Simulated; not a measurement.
# C3H4S (SMILES C=CC=S): what the fields show

Input file:

```
crystal:
  periodic: [false, false, false]
  atoms:
    - {symbol: C, position_ang: [-0.385492, 1.026449, -0.622892]}
    - {symbol: C, position_ang: [-0.460374, -0.162887, -0.019144]}
    - {symbol: C, position_ang: [0.702007, -0.804455, 0.544053]}
    - {symbol: S, position_ang: [0.704656, -2.239293, 1.290780]}
    - {symbol: H, position_ang: [0.560047, 1.552217, -0.709585]}
    - {symbol: H, position_ang: [-1.259244, 1.507520, -1.045644]}
    - {symbol: H, position_ang: [-1.403986, -0.692289, 0.069852]}
    - {symbol: H, position_ang: [1.634686, -0.244264, 0.436880]}
basis:
  gaussian: {orbitals: def2-TZVPP}
hamiltonian: {xc: pbe0, dispersion: d4}
output: {orbitals: {seedname: orbitals}}
```

Run with:

```sh
dft run in.yaml --threads 2 --pin off --events-out ev --progress --plain --max-ram 4352MiB
```

Geometry: PBE0-D4/def2-TZVP.

These are results of an electronic-structure code, RKS PBE0-D4/def2-TZVPP, not measurements.

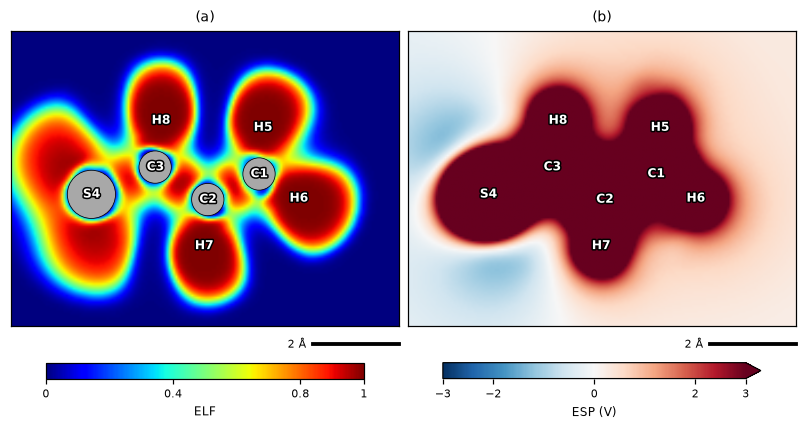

Figure 1. (a) ELF; (b) molecular electrostatic potential on the molecular plane. Grey discs cover the atomic cores in the ELF map.

Read the bonding off the picture.

The section cuts through C, S and H sites.
C–C (1.34 Å): the ELF peaks at about 0.95 between the atoms (a multiple bond).
C–S (1.62 Å): the ELF peaks at about 0.90 between the atoms; a covalent bond.
C–H (1.08 Å): the ELF climbs to about 1 towards the hydrogen, as it does in any bond to H (an ordinary covalent bond to hydrogen).
C–C (1.44 Å): the ELF peaks at about 0.95 between the atoms (a covalent bond).
The ELF also peaks beside S4, away from the bonds: lone-pair regions.
In this plane, outside the dense part of the molecule, the potential is most negative (−1.3 V) near S4.

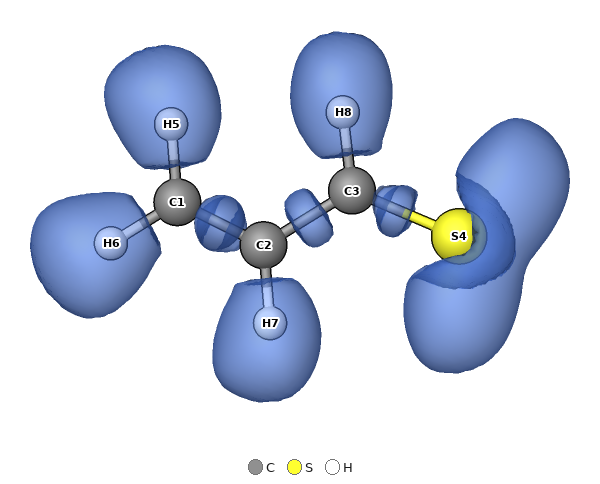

Figure 2. Isosurface of the ELF at 0.8 (blue), seen across its widest extent. Only the valence region is drawn (cores and ρ < 0.01 e/Å³ removed).

Describe the localisation domains.

The ELF exceeds this value in two regions between bonded C–C atoms (shared pairs), one region between bonded C–S atoms (shared pairs), four regions around hydrogen nuclei and one ring or bowl of non-bonding electrons around S.

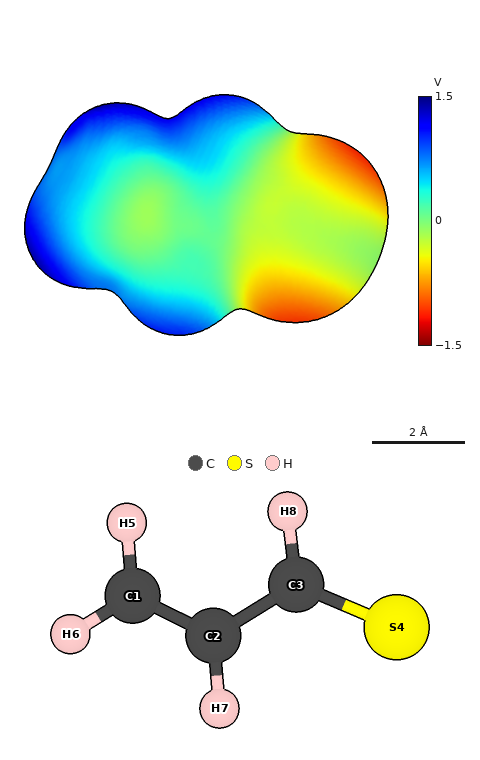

Figure 3. The molecular electrostatic potential painted on the density surface at 0.002 e/bohr³, seen across its widest extent; red is negative and blue positive. The bare structure is drawn below in the same view.

Where is the surface potential most negative and most positive?

The most negative region (about −1.1 V, or −25 kcal/mol for a unit charge) lies over S4, the most positive (about +1.4 V, or +32 kcal/mol for a unit charge) over H5 and H6.

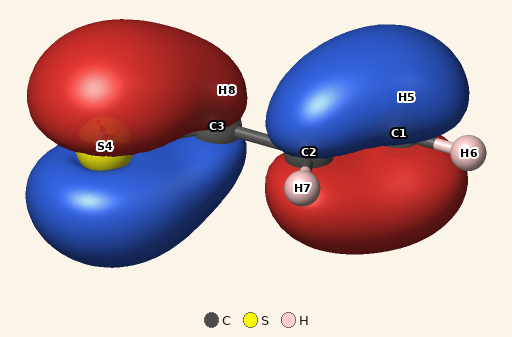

Figure 4. The HOMO−1 at ±0.1 Å⁻³ᐟ² (red and blue are the two phases), seen at an oblique angle.

What is the character of this orbital?

Its weight (Hirshfeld) is mainly on S4 (about 40 %), C1 (about 25 %), C2 (about 15 %) and C3 (about 10 %); it changes sign across the molecular plane (π type); π-bonding across C1–C2; π-antibonding (a node) across C2–C3. Its energy is −7.76 eV.

The PBE0-D4/def2-TZVPP single point behind this (8 atoms in its input) needed 2.8 s of wall time on 2 threads of Arm Neoverse V1. The host was shared, and the program was a development build.
